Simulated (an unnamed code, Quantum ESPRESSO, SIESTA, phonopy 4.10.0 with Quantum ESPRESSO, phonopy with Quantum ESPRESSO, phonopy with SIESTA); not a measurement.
Consider RePb, space group Pm-3m.

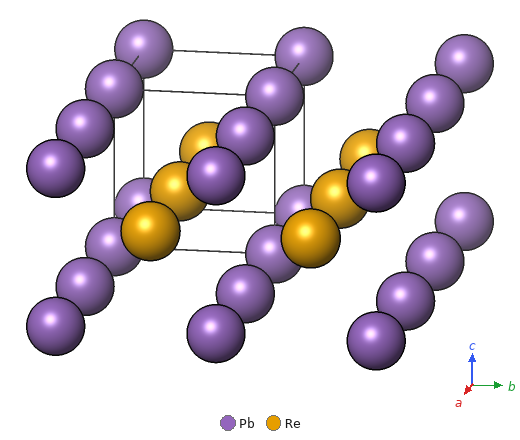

The structure (lead purple, rhenium orange). 3×2×1 cells are drawn. Some periodic images of atoms are drawn too.

```xyz
2
Lattice="3.3723 0.0000 0.0000 0.0000 3.3723 0.0000 0.0000 0.0000 3.3723" Properties=species:S:1:pos:R:3 pbc="T T T"
Pb    0.0000    0.0000    0.0000
Re    1.6861    1.6861    1.6861
```

Method: DFT PBE, scalar-relativistic, plane waves, JTH PAW pseudopotentials (phonopy 4.10.0 with Quantum ESPRESSO 7.5). Run with X PBE, P JTH PAW, cutoff 40 Ry, smearing width 0.00735 Ry, 12×12×12 k-mesh, own relaxed cell on, 1×1×1 supercell, displacement 0.02 Å, n displaced cells 2.

No LO-TO term; unit eigenvectors of the mass-weighted matrix.

Give the vibrational modes at Γ at this level of theory.

2 atoms give 6 modes, of which three are translations at zero and 3 are optical. In the optical mode the centre of mass rests, so Re takes the share M(Pb)/(M(Re) + M(Pb)) = 53 % of the kinetic energy. The highest mode in this list at Γ, 129.2 cm⁻¹, has its largest share on Re (53 % of the kinetic energy).

The modes at Γ (shares of kinetic energy by element, %):

| mode | frequency (cm⁻¹) | symmetry | Pb % | Re % |
| --- | --- | --- | --- | --- |
| 1 | 0.0 | T1u | 53 | 47 |
| 2 | 0.0 | T1u | 53 | 47 |
| 3 | 0.0 | T1u | 53 | 47 |
| 4 | 129.2 | T1u | 47 | 53 |
| 5 | 129.2 | T1u | 47 | 53 |
| 6 | 129.2 | T1u | 47 | 53 |

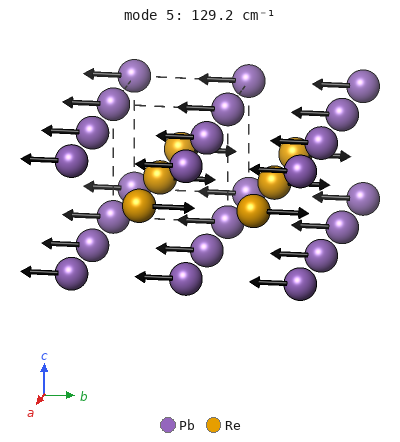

Displacement patterns of mode 5 at Γ; arrows are exaggerated. 3×2×1 cells are drawn.

The run (Quantum ESPRESSO, forces on displaced supercells, PBE, RePb, 2 atoms, k-mesh 12×12×12, supercell 1×1×1) took 27 s on 4 threads of Intel Xeon at 2.60GHz (Ice Lake), shared host.

[Host names and launcher messages were left out of these logs when they were recorded.]

[Logs are printed without paths, hosts, clocks, repeated set-up lines and the standing remarks that a program may print on its own settings, such as how far it seeks lower states.]

[Hosts, paths, dates, database ids (printed as entryN), source tags and the programs' standing remarks are cut or masked in the printed files.]
